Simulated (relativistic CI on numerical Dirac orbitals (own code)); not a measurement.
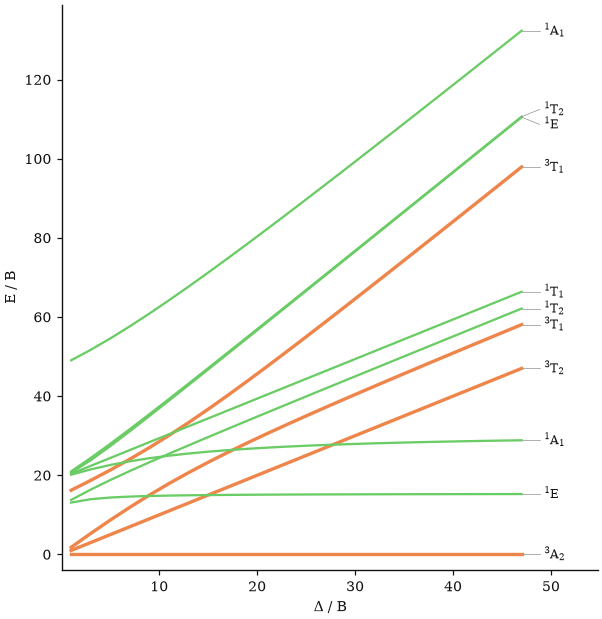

Energies of the terms of d⁸ in an octahedral field as Δ is swept, with B = 610 cm⁻¹, C = 2,250 cm⁻¹. Parametric ligand-field model of a d shell (Racah B and C, crystal field, no spin-orbit coupling), computed by exact diagonalisation. Parity subscripts are left off.

**Describe the ground state along the sweep.**

The ground term is ³A₂ over the whole range. At Δ/B = 39.0 the lowest spin-allowed transitions from ³A₂ go to ³T₂ at 23,800 cm⁻¹ (420 nm), ³T₁ at 30,400 cm⁻¹ (329 nm) and ³T₁ at 50,100 cm⁻¹ (200 nm).
